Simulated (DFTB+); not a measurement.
# C4H7O− (SMILES C/C=C\C[O-]) at DFTB2

Aim: the vertical singlet–triplet gap of C4H7O− at DFTB2, from 2 runs. 

The calculation is run with DFTB+ 25.1.

5 further runs of the same task are left out: 1 that didn't finish, 4 set aside as unsound or not needed.

### Step 1. The molecule

C4H7O−: 12 atoms, total charge -1, spin state singlet. As SMILES, `C/C=C\C[O-]`. Geometry: relaxed at GFN2-xTB. This is one conformer, not always the lowest.

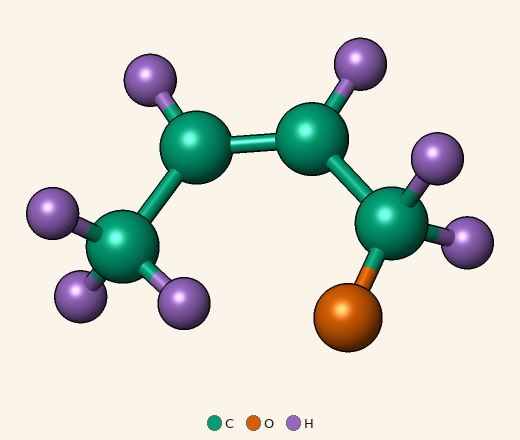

The structure, seen from a chosen angle (carbon teal, oxygen orange, hydrogen purple).

### Step 2. Energy and forces at DFTB2

The input, mol.xyz:

```xyz
12

C     -1.263270     0.645900     0.765160
C      0.168110     0.305820     1.030410
C      0.959240    -0.244360     0.120480
C      0.608520    -0.640670    -1.320870
O     -0.585180    -0.435370    -1.798130
H     -1.444360     1.717670     0.887930
H     -1.451770     0.343970    -0.272470
H     -1.931460     0.110980     1.446540
H      0.550580     0.534840     2.032180
H      1.995090    -0.465550     0.383920
H      0.942190    -1.750440    -1.350320
H      1.452320    -0.122780    -1.924840
```

The input, dftb_in.hsd:

```
Geometry = xyzFormat {
  <<< "mol.xyz"
}

Hamiltonian = DFTB {
  SCC = Yes
  SlaterKosterFiles = Type2FileNames {
    Prefix = "slakos/"
    Separator = ""
    Suffix = ".spl"
    LowerCaseTypeName = Yes
  }
  MaxAngularMomentum = {
    C = "p"
    O = "p"
    H = "s"
  }
  Charge = -1
  SCCTolerance = 1e-08
  MaxSCCIterations = 300
  Filling = Fermi {
    Temperature [Kelvin] = 300
  }
  SpinPolarisation = Colinear {
    UnpairedElectrons = 0
  }
  SpinConstants = {
    ShellResolvedSpin = No
    C = -0.023
    O = -0.028
    H = -0.072
  }
}

Analysis = {
  PrintForces = Yes
}

Options = {
  WriteResultsTag = Yes
}

InputVersion = 25.1
```

The run is started by

```bash
dftb+ > dftb.out
```

Log:

```text
|  DFTB+ development version (commit: a23bfb2)

Reading input file 'dftb_in.hsd'
Parser version: 14

--------------------------------------------------------------------------------
Reading SK-files:
./slakos/cc.spl
./slakos/co.spl
./slakos/ch.spl
./slakos/oo.spl
./slakos/oh.spl
./slakos/hh.spl
Done.

Processed input in HSD format written to 'dftb_pin.hsd'

Starting initialization...
--------------------------------------------------------------------------------
WARNING!
-> Dipole printed for a charged system : origin dependent quantity
OpenMP threads:              1
Chosen random seed:          1142077552
Current stacksize:           unlimited
Mode:                        Static calculation
Self consistent charges:     Yes
SCC-tolerance:                 0.100000E-07
Max. scc iterations:                    300
Shell resolved Hubbard:      No
Spin polarisation:           Yes
Nr. of up electrons:            15.000000
Nr. of down electrons:          15.000000
Periodic boundaries:         No
Electronic solver:           Relatively robust
Mixer:                       Broyden mixer
Mixing parameter:                  0.200000
Nr. of chrg. vec. in memory:            300
Max. SCC-cycles:                        300
Electronic temperature:              0.950045E-03 H      0.258520E-01 eV
Initial charges:             Set automatically (system chrg:  -0.100E+01)
Included shells:             C:  s, p
                             O:  s, p
                             H:  s
Spin coupling constants:     C   1(s)-1(s):  -0.230000E-01
                             C   1(s)-2(p):  -0.230000E-01
                             C   2(p)-1(s):  -0.230000E-01
                             C   2(p)-2(p):  -0.230000E-01
                             O   1(s)-1(s):  -0.280000E-01
                             O   1(s)-2(p):  -0.280000E-01
                             O   2(p)-1(s):  -0.280000E-01
                             O   2(p)-2(p):  -0.280000E-01
                             H   1(s)-1(s):  -0.720000E-01
Extra options:
                             Mulliken analysis
                             Force calculation
Force type                   original

--------------------------------------------------------------------------------

***  Geometry step: 0

 iSCC Total electronic   Diff electronic      SCC error
    1   -0.12973315E+02    0.00000000E+00    0.56989156E+00
    2   -0.11836802E+02   -0.12973315E+02    0.10990457E+01
    3   -0.12995806E+02    0.11365132E+01    0.14128194E+00
    4   -0.13004768E+02   -0.11590041E+01    0.99307933E-01
    5   -0.13012764E+02   -0.89619125E-02    0.40948143E-01
    6   -0.13013406E+02   -0.79965748E-02    0.51011025E-02
    7   -0.13013409E+02   -0.64174576E-03    0.31400730E-02
    8   -0.13013410E+02   -0.27786989E-05    0.73657196E-03
    9   -0.13013410E+02   -0.13855205E-05    0.19656350E-03
   10   -0.13013410E+02   -0.19571062E-06    0.27514749E-03
   11   -0.13013410E+02    0.20753577E-07    0.57878666E-04
   12   -0.13013410E+02   -0.40059781E-07    0.43193100E-04
   13   -0.13013410E+02   -0.11363301E-08    0.27032887E-05
   14   -0.13013410E+02   -0.92775743E-09    0.41495913E-06
   15   -0.13013410E+02   -0.34710013E-11    0.18612912E-06
   16   -0.13013410E+02   -0.55067062E-13    0.10602171E-06
   17   -0.13013410E+02   -0.17763568E-13    0.20534392E-08

Total Energy:                      -12.7619535648 H         -347.2704 eV
Extrapolated to 0K:                -12.7619535648 H         -347.2704 eV
Total Mermin free energy:          -12.7619535648 H         -347.2704 eV
Force related energy:              -12.7619535648 H         -347.2704 eV

--------------------------------------------------------------------------------
--------------------------------------------------------------------------------
SCC                                    +       0.01 ( 87.1%)       0.01 ( 83.3%)
--------------------------------------------------------------------------------
Missing                                +       0.00 ( 12.9%)       0.00 ( 16.7%)
Total                                  =       0.01 (100.0%)       0.01 (100.0%)
--------------------------------------------------------------------------------
```

detailed.out:

```text
Fermi distribution function

Calculation with static geometry

********************************************************************************
 iSCC Total electronic   Diff electronic      SCC error
   17   -0.13013410E+02   -0.17763568E-13    0.20534392E-08
********************************************************************************

 Total charge:    -1.00000000

 Atomic gross charges (e)
 Atom           Charge
    1      -0.19035012
    2      -0.11630578
    3      -0.14348393
    4       0.30063528
    5      -0.79167053
    6       0.01348286
    7       0.13738293
    8       0.01320989
    9      -0.00016828
   10       0.00527086
   11      -0.11345842
   12      -0.11454476

Nr. of electrons (up):     15.00000000
Atom populations (up)
 Atom       Population
    1       2.09517506
    2       2.05815289
    3       2.07174196
    4       1.84968236
    5       3.39583527
    6       0.49325857
    7       0.43130853
    8       0.49339506
    9       0.50008414
   10       0.49736457
   11       0.55672921
   12       0.55727238

l-shell populations (up)
 Atom Sh.   l       Population
    1   1   0       0.62324846
    1   2   1       1.47192660
    2   1   0       0.60177377
    2   2   1       1.45637912
    3   1   0       0.62299001
    3   2   1       1.44875196
    4   1   0       0.56497737
    4   2   1       1.28470499
    5   1   0       0.88826123
    5   2   1       2.50757403
    6   1   0       0.49325857
    7   1   0       0.43130853
    8   1   0       0.49339506
    9   1   0       0.50008414
   10   1   0       0.49736457
   11   1   0       0.55672921
   12   1   0       0.55727238

Orbital populations (up)
 Atom Sh.   l   m       Population  Label
    1   1   0   0       0.62324846  s
    1   2   1  -1       0.46808869  p_y
    1   2   1   0       0.52367439  p_z
    1   2   1   1       0.48016351  p_x
    2   1   0   0       0.60177377  s
    2   2   1  -1       0.53203297  p_y
    2   2   1   0       0.46203036  p_z
    2   2   1   1       0.46231579  p_x
    3   1   0   0       0.62299001  s
    3   2   1  -1       0.48532130  p_y
    3   2   1   0       0.50335937  p_z
    3   2   1   1       0.46007128  p_x
    4   1   0   0       0.56497737  s
    4   2   1  -1       0.43572373  p_y
    4   2   1   0       0.42378452  p_z
    4   2   1   1       0.42519673  p_x
    5   1   0   0       0.88826123  s
    5   2   1  -1       0.92447693  p_y
    5   2   1   0       0.88709233  p_z
    5   2   1   1       0.69600477  p_x
    6   1   0   0       0.49325857  s
    7   1   0   0       0.43130853  s
    8   1   0   0       0.49339506  s
    9   1   0   0       0.50008414  s
   10   1   0   0       0.49736457  s
   11   1   0   0       0.55672921  s
   12   1   0   0       0.55727238  s

Nr. of electrons (down):     15.00000000
Atom populations (down)
 Atom       Population
    1       2.09517506
    2       2.05815289
    3       2.07174196
    4       1.84968236
    5       3.39583527
    6       0.49325857
    7       0.43130853
    8       0.49339506
    9       0.50008414
   10       0.49736457
   11       0.55672921
   12       0.55727238

l-shell populations (down)
 Atom Sh.   l       Population
    1   1   0       0.62324846
    1   2   1       1.47192660
    2   1   0       0.60177377
    2   2   1       1.45637912
    3   1   0       0.62299001
    3   2   1       1.44875196
    4   1   0       0.56497737
    4   2   1       1.28470499
    5   1   0       0.88826123
    5   2   1       2.50757403
    6   1   0       0.49325857
    7   1   0       0.43130853
    8   1   0       0.49339506
    9   1   0       0.50008414
   10   1   0       0.49736457
   11   1   0       0.55672921
   12   1   0       0.55727238

Orbital populations (down)
 Atom Sh.   l   m       Population  Label
    1   1   0   0       0.62324846  s
    1   2   1  -1       0.46808869  p_y
    1   2   1   0       0.52367439  p_z
    1   2   1   1       0.48016351  p_x
    2   1   0   0       0.60177377  s
    2   2   1  -1       0.53203297  p_y
    2   2   1   0       0.46203036  p_z
    2   2   1   1       0.46231579  p_x
    3   1   0   0       0.62299001  s
    3   2   1  -1       0.48532130  p_y
    3   2   1   0       0.50335937  p_z
    3   2   1   1       0.46007128  p_x
    4   1   0   0       0.56497737  s
    4   2   1  -1       0.43572373  p_y
    4   2   1   0       0.42378452  p_z
    4   2   1   1       0.42519673  p_x
    5   1   0   0       0.88826123  s
    5   2   1  -1       0.92447693  p_y
    5   2   1   0       0.88709233  p_z
    5   2   1   1       0.69600477  p_x
    6   1   0   0       0.49325857  s
    7   1   0   0       0.43130853  s
    8   1   0   0       0.49339506  s
    9   1   0   0       0.50008414  s
   10   1   0   0       0.49736457  s
   11   1   0   0       0.55672921  s
   12   1   0   0       0.55727238  s

Spin  up
Fermi level:                         0.1492157568 H            4.0604 eV
Band energy:                        -2.4899590005 H          -67.7552 eV
TS:                                  0.0000000000 H            0.0000 eV
Band free energy (E-TS):            -2.4899590005 H          -67.7552 eV
Extrapolated E(0K):                 -2.4899590005 H          -67.7552 eV
Input / Output electrons (up):     15.0000000000     15.0000000000

Spin  down
Fermi level:                         0.1492157568 H            4.0604 eV
Band energy:                        -2.4899590005 H          -67.7552 eV
TS:                                  0.0000000000 H            0.0000 eV
Band free energy (E-TS):            -2.4899590005 H          -67.7552 eV
Extrapolated E(0K):                 -2.4899590005 H          -67.7552 eV
Input / Output electrons (down):     15.0000000000     15.0000000000

Energy H0:                         -13.2026668495 H         -359.2628 eV
Energy SCC:                          0.1892565065 H            5.1499 eV
Energy SPIN:                         0.0000000000 H            0.0000 eV
Total Electronic energy:           -13.0134103430 H         -354.1129 eV
Repulsive energy:                    0.2514567782 H            6.8425 eV
Total energy:                      -12.7619535648 H         -347.2704 eV
Extrapolated to 0:                 -12.7619535648 H         -347.2704 eV
Total Mermin free energy:          -12.7619535648 H         -347.2704 eV
Force related energy:              -12.7619535648 H         -347.2704 eV

Non-constrained calculation

SCC converged

Total Forces
    1      0.013449090576     -0.003096265135      0.002513198391
    2     -0.017994476722      0.008365569141      0.008822801322
    3      0.005343769823     -0.005534266526     -0.011627311233
    4     -0.017483376084      0.005428597838     -0.000655863023
    5     -0.024435663530      0.007772908051      0.000675203572
    6     -0.002680212162      0.007460918348      0.001727224654
    7     -0.001857384978     -0.004600829002     -0.014845585792
    8     -0.005557365667     -0.002553254298      0.005098789947
    9      0.004279133857      0.002640385740      0.011381034432
   10      0.011090256720     -0.000934613417      0.007074194315
   11      0.013561583763     -0.021626279383     -0.000136434298
   12      0.022284644404      0.006677128643     -0.010027252285

Maximal derivative component:        0.244357E-01 au

Warning: dipole moment is not defined absolutely!
Dipole moment:    0.41993398    0.58696857    2.10262891 au
Dipole moment:    1.06736579    1.49192540    5.34435004 Debye
```

Run time: 0.06 s. Hardware: 1 thread of Intel Xeon 6975P-C (Granite Rapids), shared host.

[end of part 1 of 2]
